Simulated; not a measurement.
In₃AsN₂: single-point calculation

System: In₃AsN₂ (6 atoms in the cell).
Method: DFT, r2SCAN, plane waves, PAW, no spin polarisation.

The structure was built on a prototype by a generator; it need not be a known phase. The geometry comes from this level: r2SCAN. It belongs to a series of runs on one base structure; here: scf.occupations = methfessel_paxton 0.05. Figures and captions count atoms from 1; the log counts them from 0 in places.

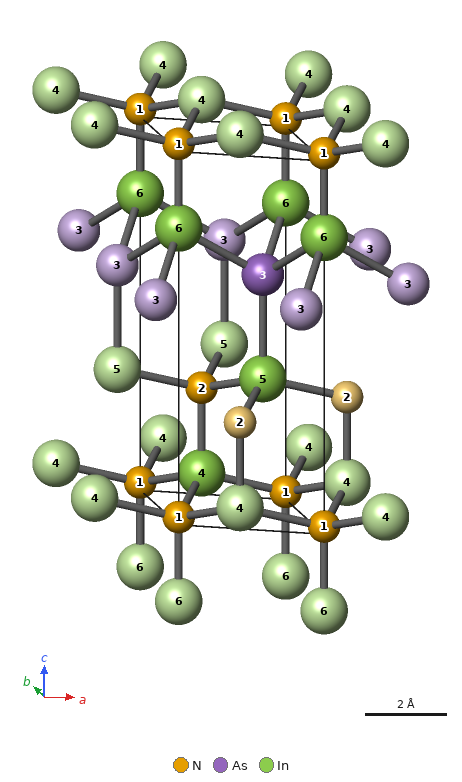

Fig. 1: The structure as given in the input (ball-and-stick view of the cell of the calculation, seen slightly off an axis; neighbours outside the cell are drawn fainter; atoms are numbered from 1 in the order of the input). An atom can appear more than once, as a periodic image. Near neighbours in the periodic cell (some may lie outside the picture): N has 4 In at 2.15 to 2.25 Å; As has 4 In at 2.53 to 2.66 Å; In has 4 N at 2.18 to 2.25 Å; In has 1 As at 2.66 Å and 3 N at 2.24 Å; In has 3 As at 2.53 Å and 1 N at 2.15 Å.

The input
```yaml
crystal:
  lattice:
    - [3.7419544511, 0.0, 0.0]
    - [-1.8709772255, 3.2406276145, 0.0]
    - [0.0, 0.0, 9.54038995]
  atoms:
    - { symbol: "N", position: [0.0, 0.0, 0.0209013064] }
    - { symbol: "N", position: [0.3333333333, 0.6666666667, 0.3139428996] }
    - { symbol: As, position: [0.6666666667, 0.3333333333, 0.6564046981] }
    - { symbol: In, position: [0.3333333333, 0.6666666667, 0.0858453288] }
    - { symbol: In, position: [0.6666666667, 0.3333333333, 0.3776379579] }
    - { symbol: In, position: [0.0, 0.0, 0.7952678092] }
kpoints:
  mp_grid: { grid: [6, 6, 2] }
hamiltonian:
  xc: r2scan
scf:
  occupations: { method: methfessel_paxton, width: 0.05 }
  n_extra_bands: 5
output:
  forces: true
  stress: true
  eigenvalues: true
```

Hardware: 4 threads of Arm Neoverse N1, 60 GiB of memory available, shared host.

Launched with:
```bash
dft run input.yaml --threads 4 --pin off --max-ram 4608MiB --backend cpu --events-out ev --progress --plain --runs-dir out
```

Output
```
scf.n_extra_bands = 5 over 32 filled bands (N_el = 64.0): the run solves 37 bands
Engine: dft, aarch64-unknown-linux-gnu
Pseudopotentials: kind: paw
Pseudopotential: N, paw, valence charge 5, recommended cutoff 500 eV (meta_gga), N.paw
Pseudopotential: As, paw, valence charge 15, recommended cutoff 500 eV (meta_gga), As.paw
Pseudopotential: In, paw, valence charge 13, recommended cutoff 500 eV (meta_gga), In.paw
Functional definition: r2SCAN
  parameter k0 = 0.174
  parameter k1 = 0.065
  parameter a1 = 4.9479
  exchange = r2scan_x(k0 = k0, k1 = k1, a1 = a1)
  correlation = r2scan_c
Crystal: 6 atoms, lattice volume = 115.689 Å³
Basis set: ecut = 500 eV, 2891 PW (Γ), exchange–correlation on 120×120×288 points (64 copies of the dense FFT grid, shifted against one another)
Bands: 37, of which v1, the nominal top of the filled ones, is band 32 counted from 1 (31 counted from 0)
Symmetry: 6 space group operations
Space group: P3m1 (ITA 156), of the structure as read, at distance tolerance 4.9e-5 Å
k-points: 14 of 72 (time reversal used)
Non-local potential: N, projectors of the file, l = 0: 2, l = 1: 2, l = 2: 1
Non-local potential: As, projectors of the file, l = 0: 2, l = 1: 2, l = 2: 3, l = 3: 1
Non-local potential: In, projectors of the file, l = 0: 2, l = 1: 2, l = 2: 2, l = 3: 2
PAW form: soft (Blöchl's): semilocal exchange-correlation on the pseudo side does not see the compensation charge
PAW frozen core: N, regenerated for the run's functional (the file was generated under x = pbe(κ = 0.804, μ = 0.2195149727645171), c = pbe(β = 0.06672455060314922))
PAW frozen core: As, regenerated for the run's functional (the file was generated under x = pbe(κ = 0.804, μ = 0.2195149727645171), c = pbe(β = 0.06672455060314922))
PAW frozen core: In, regenerated for the run's functional (the file was generated under x = pbe(κ = 0.804, μ = 0.2195149727645171), c = pbe(β = 0.06672455060314922))
PAW one-centre angular grid: N, 302 points (default); XC on 160 Gauss nodes
PAW one-centre angular grid: As, 590 points (default); XC on 160 Gauss nodes
PAW one-centre angular grid: In, 590 points (default); XC on 289 of its mesh's 2783 points in the sphere
Initial density: superposition of atomic densities (neutral atoms: chi_scale 0, normalization atom), corrected by the library's trained network
Initial wavefunctions: pseudopotential atomic-orbital guess
Functional: x = r2scan, c = r2scan; τ floored in thin density (d = 2e-4 eV/Å³)
SCF iter   1: F=—  HF=-22469.474736 eV  |F-HF|=—  |Δ(HF+E_count)|=         —  Δρ=8.61e-3  dr2=1.08e-1  dr2_τ=9.91e-2  ethr=1.77e-3  ⟨swp⟩=6.8  Hψ=2320  notcnv=0
preconditioner: auto → LDOS  [insulator: Δε(μ)=0.372 eV  Ē_g=14.376 eV  σ=0.050 eV  W_gap=0.70  n_scr=36 (ndim 8)  ℏωp=25.4 eV  f_vac=0.018  D(μ)=6.76/eV (n_scr^D=50)  ε∞_Penn≈4.1  β→1.0]
SCF iter   2: F=—  HF=-22469.530041 eV  |F-HF|=—  |Δ(HF+E_count)|=   5.53e-2  S|Δr|=    0.00e0  Δρ=4.53e-3  dr2=3.26e-2  dr2_τ=9.73e-4  ethr=1.68e-4  ⟨swp⟩=3.0  Hψ=1191  notcnv=0  defer=14
SCF iter   3: F=—  HF=-22469.518857 eV  |F-HF|=—  |Δ(HF+E_count)|=   1.12e-2  S|Δr|=    0.00e0  Δρ=1.75e-3  dr2=9.19e-3  dr2_τ=9.72e-5  ethr=5.09e-5  ⟨swp⟩=2.1  Hψ=1009  notcnv=0  defer=14
SCF iter   4: F=—  HF=-22469.517733 eV  |F-HF|=—  |Δ(HF+E_count)|=   1.12e-3  S|Δr|=    0.00e0  Δρ=1.12e-3  dr2=4.81e-3  dr2_τ=3.20e-5  ethr=1.44e-5  ⟨swp⟩=2.7  Hψ=949  notcnv=0  defer=14
SCF iter   5: F=—  HF=-22469.517100 eV  |F-HF|=—  |Δ(HF+E_count)|=   6.33e-4  S|Δr|=    0.00e0  Δρ=7.76e-4  dr2=2.35e-3  dr2_τ=1.79e-5  ethr=7.51e-6  ⟨swp⟩=2.7  Hψ=765  notcnv=0  defer=14
SCF iter   6: F=—  HF=-22469.516469 eV  |F-HF|=—  |Δ(HF+E_count)|=   6.31e-4  S|Δr|=    0.00e0  Δρ=3.43e-4  dr2=2.35e-4  dr2_τ=1.35e-5  ethr=3.68e-6  ⟨swp⟩=3.0  Hψ=958  notcnv=0  defer=14
SCF iter   7: F=—  HF=-22469.516450 eV  |F-HF|=—  |Δ(HF+E_count)|=   1.87e-5  S|Δr|=    0.00e0  Δρ=1.94e-4  dr2=1.61e-4  dr2_τ=5.80e-6  ethr=3.67e-7  ⟨swp⟩=2.1  Hψ=858  notcnv=0  defer=14
SCF iter   8: F=—  HF=-22469.516427 eV  |F-HF|=—  |Δ(HF+E_count)|=   2.27e-5  S|Δr|=    0.00e0  Δρ=7.15e-5  dr2=2.88e-5  dr2_τ=1.36e-7  ethr=2.51e-7  ⟨swp⟩=2.0  Hψ=560  notcnv=0  defer=14
SCF iter   9: F=—  HF=-22469.516424 eV  |F-HF|=—  |Δ(HF+E_count)|=   3.10e-6  S|Δr|=    0.00e0  Δρ=4.25e-5  dr2=3.69e-6  dr2_τ=1.49e-7  ethr=4.50e-8  ⟨swp⟩=2.0  Hψ=597  notcnv=0  defer=14
SCF iter  10: F=—  HF=-22469.516424 eV  |F-HF|=—  |Δ(HF+E_count)|=   3.44e-7  S|Δr|=    0.00e0  Δρ=1.50e-5  dr2=5.10e-7  dr2_τ=1.29e-8  ethr=5.76e-9  ⟨swp⟩=2.1  Hψ=843  notcnv=0  defer=14
SCF iter  11: F=-22469.516424 eV  HF=-22469.516424 eV  |F-HF|=1.37e-8  |Δ(HF+E_count)|=   1.08e-9  S|Δr|=    0.00e0  Δρ=4.98e-6  dr2=3.32e-8  dr2_τ=1.91e-9  ethr=1.56e-10  ⟨swp⟩=8.4  Hψ=2348  notcnv=0
SCF 1 converged in 11 iterations: F = -22469.516424 eV  dr2 = 3.32e-8
  greatest PAW one-centre occupation: 0.999 electrons in one spin orbital (limit 2), on the As atom at site 2 (counted from 0), in its partial waves of l = 2
```

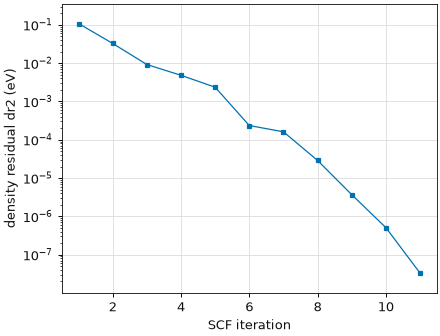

Fig. 2: Convergence of the self-consistent field: density residual dr2 against the SCF iteration. The residual falls at every step.

```
SCF converged after 11 iterations
Stability not checked: this state was not tested for a lower state beside it, because cold or Methfessel-Paxton smearing, or corrected tetrahedra, fill the levels in a way that the test cannot read (fill_not_monotonic; see scf.lower_state_search)
Free energy (F): -22469.516424 eV
Harris-Foulkes:  -22469.516424 eV  (|F-HF|=1.37e-8)
Internal energy: -22469.514370 eV  (E = F + TS)
E sigma→0 (E₀):  -22469.515910 eV
Entropy (-TS):   -0.002054 eV (-0.342 meV/atom)
Fermi energy:    9.770041 eV
--- Per-component energies (eV) ---
  E_band       = -347.050797
  E_kinetic    = 1090.395142
  E_local      = -5762.866867  (includes V_loc(G=0)·N_el)
  E_nonlocal   = 527.659855
  E_hartree    = 2548.350629
  E_xc         = -793.268056
  E_vxc        = -569.192554  (∫ρ·V_xc dr)
  E_paw        = -14664.021376  (= ΣΔE_a)
  E_vpaw       = -765.635353  (= ΣTr[D̂ρ^β])
  E_aug_tail   = 0.000050  (compensation charges beyond the density's cutoff)
  E_vtau       = 35.887094  (kinetic-family band-sum trace: ∫τ·v_τ [+ j·A + Jᵃ·Aᵃ] dr)
  E_ewald      = -5417.143847
  E_core_change = 1.380101  (= ΣΔE_core)
  E_smearing   = -0.002054  (= −TS)
  E_closure    = 0.000000  (closes the sum)
  Σ components = -22469.516424   (vs F -22469.516424, Δ=0.00e0)
--- Forces (eV/Å), atoms counted from 1 ---
  atom   1  N     -0.00000000    -0.00000000    -0.01818386
  atom   2  N     -0.00000000    -0.00000000     0.02111702
  atom   3  As     0.00000000    -0.00000000    -0.02063473
  atom   4  In     0.00000000     0.00000000     0.00616023
  atom   5  In     0.00000000     0.00000000    -0.07414075
  atom   6  In     0.00000000    -0.00000000     0.08559725
  max |Σ_I F_I| component: 8.48e-5 eV/Å
--- Stress (GPa, compression-positive) ---
       -0.136297       0.000000       0.000000
        0.000000      -0.136297       0.000000
        0.000000       0.000000       0.337044
  P = ⅓ Tr σ = 0.0215 GPa (0.215 kbar)
--- Band table (eV; the first three rows and the last of 14) ---
  k-point 0: bands = ["-26.2034", "-26.1965", "-26.1965", "-26.1633", "-26.1633", "-6.9834", "-6.8077", "-5.7351", "-5.7351", "-5.7326", "-5.6467", "-5.6467", "-5.5947", "-5.5947", "-5.5476", "-5.5476", "-5.3975", "-5.3975", "-5.3505", "-5.3505", "-5.2698", "-4.2279", "-3.0310", "3.4673", "3.9501", "7.3069", "7.3069", "7.7445", "7.7445", "7.7589", "8.1582", "10.2798", "10.2798", "10.4619", "12.8639", "14.3819", "15.9535"]
  k-point 1: bands = ["-26.2034", "-26.1965", "-26.1965", "-26.1633", "-26.1633", "-6.9827", "-6.8091", "-5.7315", "-5.7315", "-5.7270", "-5.6473", "-5.6473", "-5.6014", "-5.6014", "-5.5456", "-5.5456", "-5.3979", "-5.3979", "-5.3484", "-5.3484", "-5.2190", "-4.3977", "-2.8581", "2.6455", "5.7168", "5.9962", "7.2933", "7.2933", "7.7641", "7.7641", "9.4321", "9.9532", "10.2666", "10.2666", "12.8151", "14.5194", "15.4412"]
  k-point 2: bands = ["-26.2029", "-26.1967", "-26.1965", "-26.1633", "-26.1625", "-6.9859", "-6.8484", "-5.8029", "-5.7093", "-5.7025", "-5.6296", "-5.6148", "-5.5852", "-5.5621", "-5.5500", "-5.5306", "-5.4284", "-5.3989", "-5.3745", "-5.3451", "-5.0066", "-4.0512", "-2.6550", "3.5723", "4.0773", "5.9703", "6.4056", "6.9520", "7.5294", "7.8828", "8.2353", "9.6157", "9.7572", "11.4725", "13.0156", "14.3008", "15.1827"]
  k-point 13: bands = ["-26.2013", "-26.1969", "-26.1969", "-26.1613", "-26.1613", "-7.0092", "-6.9899", "-5.9037", "-5.7133", "-5.6953", "-5.6019", "-5.5806", "-5.5270", "-5.5120", "-5.4626", "-5.4607", "-5.4483", "-5.4086", "-5.3608", "-5.3526", "-3.5532", "-3.5335", "-0.7180", "3.2988", "3.3605", "3.6678", "5.2565", "5.3820", "6.0662", "6.3301", "6.5679", "6.8072", "12.4018", "12.4997", "12.8970", "13.6933", "14.1071"]
```

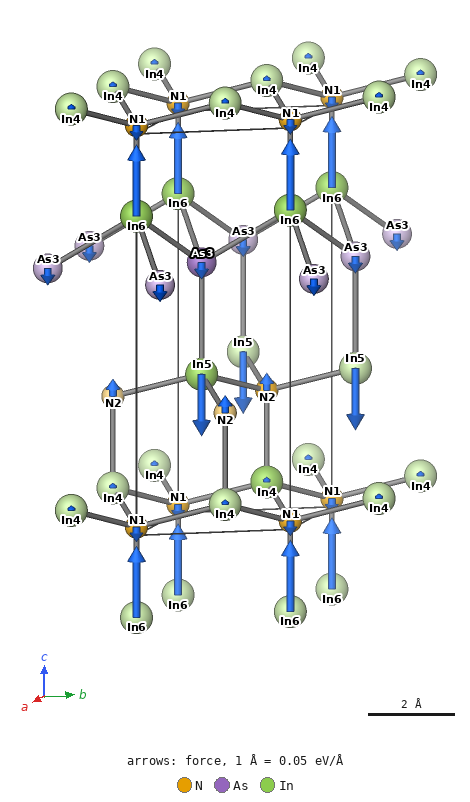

Fig. 3: Forces on the atoms as blue arrows (ball-and-stick view of the cell of the calculation, seen slightly off an axis; neighbours outside the cell are drawn fainter; atoms are numbered from 1 in the order of the input). The largest act on In6 (0.09 eV/Å); In5 (0.07 eV/Å). The geometry is not a stationary point of this energy.

Results in brief

| quantity | value |
| --- | --- |
| outcome | converged |
| space group (tolerance 0.01 Å) | P3m1 (156) |
| electrons treated | 64 |
| free energy | −22469.5164 eV |
| Fermi energy | 9.770 eV |
| band gap | none (metallic) |
| pressure | 0.02 GPa |
| largest force (length of the vector) | 0.086 eV/Å |
| wall time | 8.9 s (CPU time 33 s) |
| peak memory | 0.64 GiB |

Notes

Settings chosen away from the usual ones: scf.occupations = methfessel_paxton 0.05.
